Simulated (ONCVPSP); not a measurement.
## Run report: Ca, pseudopotential generation

- system: calcium (Ca, Z = 20), core [Ar], reference valence 4s2, valence charge 2.
- method: ONCV potential, LDA (Perdew-Wang 92), scalar-relativistic, made with ONCVPSP 4.0.1

## Summary

- outcome: generated, with a ghost state
- cutoffs needed: 3.0 Ha and 10 Ha (the cutoffs at which the residual kinetic energy of the hardest occupied pseudo-wave falls to 1 and 0.1 mHa per electron); the channels without a valence shell are harder: p needs 26 Ha for 1 mHa, d needs 6 Ha for 1 mHa
- ghost test: GHOST(-) flagged for p at -19.9 eV; no localised positive-energy state flagged
- largest excitation error: -4.4 meV (all-electron minus pseudo) for 4s0 4p1, out of 4 test configurations
- rms error of d²Exc/dni dnj: 5.76 mHa without and 0.73 mHa with the model core
- range over which the phases arctan(r R′/R) at the test radius agree within 0.05 rad (a looser test near the poles than one of phase shifts): s: between about -1.7 and 1.2 Ha; p: from about -0.5 Ha upwards; d: up to about 0.1 Ha; f: not judged, local potential alone
- hardware: 1 CPU thread, shared host
- wall time: 4 s

## Notes

The potential has a bound ghost state, so it can't be used as it stands. Warnings of the program, in the generation or the tests: wellstate: localized bound state found for n= 3 l= 2.

## Input
```
# ATOM AND REFERENCE CONFIGURATION
# atsym  z   nc   nv     iexc    psfile
  Ca 20.00    5    1  -001012      upf
#
#   n    l    f
    1    0    2.00
    2    0    2.00
    2    1    6.00
    3    0    2.00
    3    1    6.00
    4    0    2.00
#
# PSEUDOPOTENTIAL AND OPTIMIZATION
# lmax
    2
#
#   l,   rc,      ep,       ncon, nbas, qcut
    0    3.45    0.00    5    8    1.70
    1    2.60    0.05    5    8    2.50
    2    3.40    0.40    4    8    3.40
#
# LOCAL POTENTIAL
# lloc, lpopt,  rc(5),   dvloc0
    4    5    2.45    6.00
#
# VANDERBILT-KLEINMAN-BYLANDER PROJECTORs
# l, nproj, debl
    0    2    1.90
    1    3    2.80
    2    2    2.30
#
# MODEL CORE CHARGE
# icmod, fcfact, rcfact
    2    0.40    0.85
#
# LOG DERIVATIVE ANALYSIS
# epsh1, epsh2, depsh
   -2.00    5.00    0.02
#
# OUTPUT GRID
# rlmax, drl
    6.00    0.01
#
# TEST CONFIGURATIONS
# ncnf
    4
# nvcnf
#   n    l    f
    1
    4    0    1.00
#
    1
    4    0    1.50
#
    2
    4    0    1.00
    4    1    1.00
#
    2
    4    0    0.00
    4    1    1.00
#
```

Run as:
```bash
oncvpsp.x < Ca.dat > Ca.out
```

## The program's output (extracts)
```
ONCVPSP  (Optimized Norm-Conservinng Vanderbilt PSeudopotential)
scalar-relativistic version 4.0.1

#   n    l    f        energy (Ha)
    1    0    2.00    -1.4471888E+02
    2    0    2.00    -1.5181745E+01
    2    1    6.00    -1.2295595E+01
    3    0    2.00    -1.7210597E+00
    3    1    6.00    -1.0284479E+00
    4    0    2.00    -1.4200998E-01

Reference configufation results
  iterations    20
  all-electron total energy (Ha)   -6.78691466D+02

Begin loop to  construct optimized pseudo wave functions
and semi-local pseudopoentials for all angular momenta

   Wellstate for l =  0  n =  7
     eigenvalue =   1.7580
     asymptotic potential =   2.2580
     half-point radius =  6.4627

Calculating optimized projector #   1

 for l=   0

    Fraction of norm inside rc  0.406539
    Optimizing pswf for qcut=   1.71 a_B^-1,  ecut=   1.46 Ha
    Residual kinetic energy error=  3.30D-03 Ha

    Energy error per electron        Cutoff
         Ha          eV             Ha
         0.01000     0.27211        0.90
         0.00100     0.02721        3.04
         0.00010     0.00272       10.32
         0.00001     0.00027       13.00

Calculating optimized projector #   2

 for l=   0

    Fraction of norm inside rc  0.206034
    Optimizing pswf for qcut=   1.71 a_B^-1,  ecut=   1.46 Ha
    Residual kinetic energy error=  2.69D-01 Ha

    Energy error per electron        Cutoff
         Ha          eV             Ha
         0.01000     0.27211        5.54
         0.00100     0.02721       13.36
         0.00010     0.00272       16.35
         0.00001     0.00027       18.43

   Wellstate for l =  1  n =  4
     eigenvalue =   0.0500
     asymptotic potential =   0.5500
     half-point radius =  5.5903

   Wellstate for l =  1  n =  6
     eigenvalue =   2.8500
     asymptotic potential =   3.3500
     half-point radius =  4.0922

   Wellstate for l =  1  n =  8
     eigenvalue =   5.6500
     asymptotic potential =   6.1500
     half-point radius =  4.5023

Calculating optimized projector #   1

 for l=   1

    Fraction of norm inside rc  0.156584
    Optimizing pswf for qcut=   2.50 a_B^-1,  ecut=   3.13 Ha
    Residual kinetic energy error=  3.92D-02 Ha

    Energy error per electron        Cutoff
         Ha          eV             Ha
         0.01000     0.27211       13.58
         0.00100     0.02721       26.06
         0.00010     0.00272       29.92
         0.00001     0.00027       35.52

Calculating optimized projector #   2

 for l=   1

    Fraction of norm inside rc  0.191096
    Optimizing pswf for qcut=   2.50 a_B^-1,  ecut=   3.13 Ha
    Residual kinetic energy error=  8.52D-01 Ha

    Energy error per electron        Cutoff
         Ha          eV             Ha
         0.01000     0.27211       35.46
         0.00100     0.02721       40.07
         0.00010     0.00272       45.01
         0.00001     0.00027       57.81

Calculating optimized projector #   3

 for l=   1

    Fraction of norm inside rc  0.140968
    Optimizing pswf for qcut=   2.50 a_B^-1,  ecut=   3.13 Ha
    Residual kinetic energy error=  1.21D+00 Ha

    Energy error per electron        Cutoff
         Ha          eV             Ha
         0.01000     0.27211       41.46
         0.00100     0.02721       49.91
         0.00010     0.00272       54.57
         0.00001     0.00027       68.93

WARNING wellstate: localized bound state found for n= 3 l= 2
WARNING this state with energy -0.07839431
WARNING will be used for the first projector

   Wellstate for l =  2  n =  7
     eigenvalue =   2.2216
     asymptotic potential =   2.7216
     half-point radius =  6.3420

Calculating optimized projector #   1

 for l=   2

    Fraction of norm inside rc  0.810347
    Optimizing pswf for qcut=   3.40 a_B^-1,  ecut=   5.78 Ha
    Residual kinetic energy error=  1.46D-03 Ha

    Energy error per electron        Cutoff
         Ha          eV             Ha
         0.01000     0.27211        4.76
         0.00100     0.02721        6.29
         0.00010     0.00272       19.13
         0.00001     0.00027       24.82

Calculating optimized projector #   2

 for l=   2

    Fraction of norm inside rc  0.209407
    Optimizing pswf for qcut=   3.40 a_B^-1,  ecut=   5.78 Ha
    Residual kinetic energy error=  1.55D-01 Ha

    Energy error per electron        Cutoff
         Ha          eV             Ha
         0.01000     0.27211       21.56
         0.00100     0.02721       26.98
         0.00010     0.00272       34.65
         0.00001     0.00027       52.83

Construct Vanderbilt / Kleinmman-Bylander projectors

B matrix Hermiticity error, ll=   0
   1   2    2.9877E-05

  Orthonormal projector coefficients -1.9137E+00  1.8746E+00

B matrix Hermiticity error, ll=   1
   1   2   -8.4388E-05
   1   3   -5.3265E-05
   2   3   -1.3743E-04

  Orthonormal projector coefficients -1.4631E+01  4.6244E+00 -4.6025E+00

B matrix Hermiticity error, ll=   2
   1   2   -4.1571E-05

  Orthonormal projector coefficients -5.3864E+00 -2.1634E+00

Model core correction analysis
  based on d2Exc/dn_idn_j

d2excae - all-electron derivatives

   -2.753098D-02

d2excps - pseudofunction derivatives with no core correction

   -3.328837D-02

rms 2nd derivative error    5.757389E-03

amplitude prefactor, scale prefactor
   20.1210    1.0682

d2excps - pseudofunction derivatives with core correction

   -2.826118D-02

rms 2nd derivative error    7.302056E-04

Pseudoatom total energy   -0.676663

Diagnostic tests using Vanderbilt-Kleinman-Bylander pseudopotentials
  1 or more projectors used as specified by nproj input data

   l    rcore       rmatch      e in        delta e   norm test  slope test

   0   3.4621338   3.5672517  -0.1420100  -0.0000002   1.0000054   1.0000122
   0   3.4621338   3.5672517   1.7579900   0.0000130   1.0000481   1.0000481

   1   2.6135978   2.6929523   0.0500000   0.0000018   1.0001570   1.0001570
run_diag: lschvkbbe ERROR   2   3   1  60  2.85000000E+00  2.76717450E+00
   1   2.6135978   2.6929523   2.8500000  -0.0828255  20.0838098  17.7209316
   1   2.6135978   2.6929523   5.6500000   0.0000281   1.0001443   1.0001443

   2   3.4005558   3.5038041  -0.0783943  -0.0000001   0.9999908   0.9999923
   2   3.4005558   3.5038041   2.2216057   0.0000200   1.0000101   1.0000101

 Testing for bound ghosts
   n   l    E NL Schr. Eq   E Basis Diag.   E Cutoff

   1   0       -0.142010       -0.141238     21.76

       1                       -0.731183     57.32  WARNING - GHOST(-)
   2   1       -0.052825       -0.023920     57.32

   3   2       -0.078394       -0.078038     29.80

 Testing for highly-localized positive-energy ghosts
       l    <radius>/rc     E Basis Diag.   E Cutoff

Test configuration 0

   n   l     f        eae           eps        diff
   1   0  2.0000 -144.71888311
   2   0  2.0000  -15.18174480
   2   1  6.0000  -12.29559536
   3   0  2.0000   -1.72105965
   3   1  6.0000   -1.02844786
   4   0  2.0000   -0.14200998   -0.14201016   -1.77D-07

    Total energies and differences
      AE_ref= -6.78691466D+02  AE_tst= -6.78691466D+02  dif=  0.00D+00
      PS_ref= -6.76662574D-01  PS_tst= -6.76662574D-01  dif= -6.66D-16
      PSP excitation error=  6.66D-16

Test configuration 1

   n   l     f        eae           eps        diff
   1   0  2.0000 -144.97995205
   2   0  2.0000  -15.44168477
   2   1  6.0000  -12.55561170
   3   0  2.0000   -1.97720153
   3   1  6.0000   -1.28331761
   4   0  1.0000   -0.33697446   -0.33703694   -6.25D-05

    Total energies and differences
      AE_ref= -6.78691466D+02  AE_tst= -6.78454144D+02  dif=  2.37D-01
      PS_ref= -6.76662574D-01  PS_tst= -4.39327092D-01  dif=  2.37D-01
      PSP excitation error= -1.36D-05

Test configuration 2

   n   l     f        eae           eps        diff
   1   0  2.0000 -144.84204745
   2   0  2.0000  -15.30447357
   2   1  6.0000  -12.41835318
   3   0  2.0000   -1.84230826
   3   1  6.0000   -1.14919525
   4   0  1.5000   -0.23624490   -0.23623681    8.09D-06

    Total energies and differences
      AE_ref= -6.78691466D+02  AE_tst= -6.78597233D+02  dif=  9.42D-02
      PS_ref= -6.76662574D-01  PS_tst= -5.82429788D-01  dif=  9.42D-02
      PSP excitation error=  1.67D-08

Test configuration 3

   n   l     f        eae           eps        diff
   1   0  2.0000 -144.77007648
   2   0  2.0000  -15.23303518
   2   1  6.0000  -12.34677584
   3   0  2.0000   -1.77123765
   3   1  6.0000   -1.07788455
   4   0  1.0000   -0.16699515   -0.16698423    1.09D-05
   4   1  1.0000   -0.07299954   -0.07296902    3.05D-05

    Total energies and differences
      AE_ref= -6.78691466D+02  AE_tst= -6.78599997D+02  dif=  9.15D-02
      PS_ref= -6.76662574D-01  PS_tst= -5.85156178D-01  dif=  9.15D-02
      PSP excitation error= -3.75D-05

Test configuration 4

   n   l     f        eae           eps        diff
   1   0  2.0000 -145.02604285
   2   0  2.0000  -15.48817009
   2   1  6.0000  -12.60190531
   3   0  2.0000   -2.02264883
   3   1  6.0000   -1.32783239
   4   1  1.0000   -0.24344373   -0.24363973   -1.96D-04

    Total energies and differences
      AE_ref= -6.78691466D+02  AE_tst= -6.78339476D+02  dif=  3.52D-01
      PS_ref= -6.76662574D-01  PS_tst= -3.24512364D-01  dif=  3.52D-01
      PSP excitation error= -1.60D-04
```

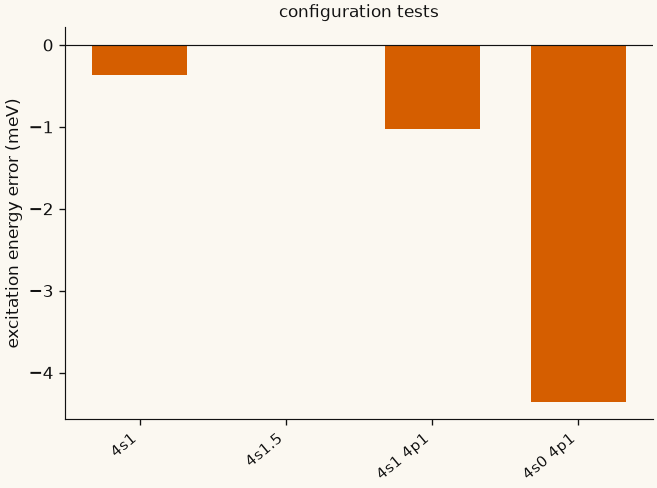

Fig. 1: Errors, all-electron minus pseudo, of the energies of valence configurations relative to the unpolarised reference 4s2.

- Worst configuration: 4s0 4p1 (charge +1): the error is -4.4 meV on an all-electron energy of +9.58 eV relative to the reference, or 0.045 %.
- Configurations within 10 meV and within 50 meV: 4 and 4 of 4. The potential isn't sound: its ghost test gives GHOST(-) flagged for p at -19.9 eV; no localised positive-energy state flagged.

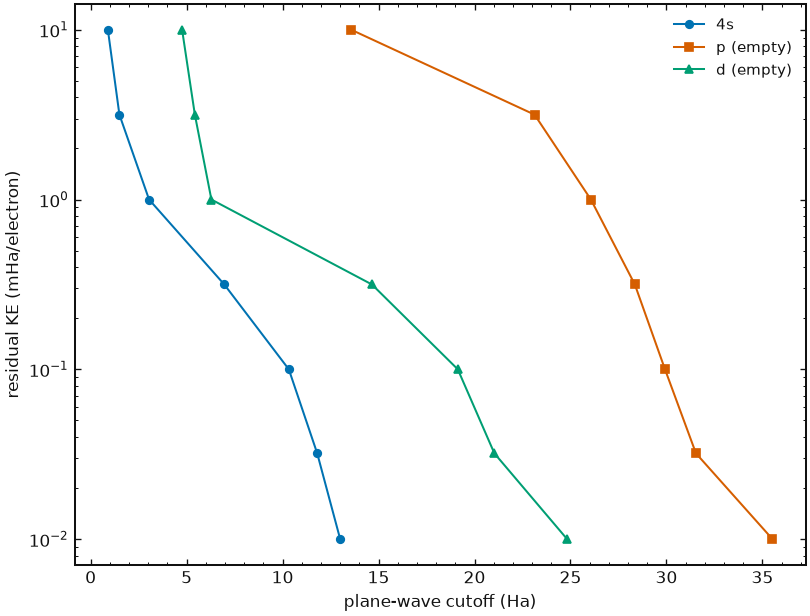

Fig. 2: Residual kinetic energy of the pseudo-waves (the first of each channel, and further valence shells) beyond the plane-wave cutoff, as the generator prints it.

- Cutoffs for 1 mHa per electron: p (empty): 26 Ha; d (empty): 6.3 Ha; 4s: 3.0 Ha.
- Cutoffs for the occupied states: 3.0 Ha for 1 mHa and 10 Ha for 0.1 mHa per electron. The first is set by 4s.
- Hardest wave at 1 mHa per electron: p (empty), with rc = 2.60 bohr and qcut = 2.5 1/bohr. The optimisation minimises, but can't always remove, the kinetic energy above qcut²/2 = 3.1 Ha, and a larger rc would as a rule soften the wave at some cost in transferability.

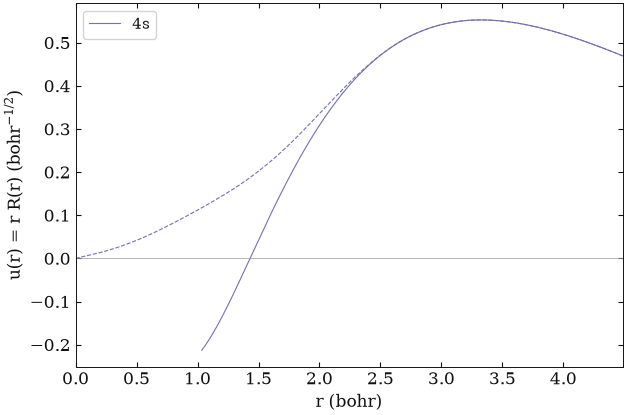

Fig. 3: Pseudo-waves (dashed) against the all-electron radial functions (solid). The innermost oscillations of some all-electron curves aren't drawn. Reference configuration 4s2.

- Matching radii: 4s at 3.45 bohr. The curves merge smoothly, so the plot gives these only roughly.
- Nodes of the pseudo-waves: 4s has no node.
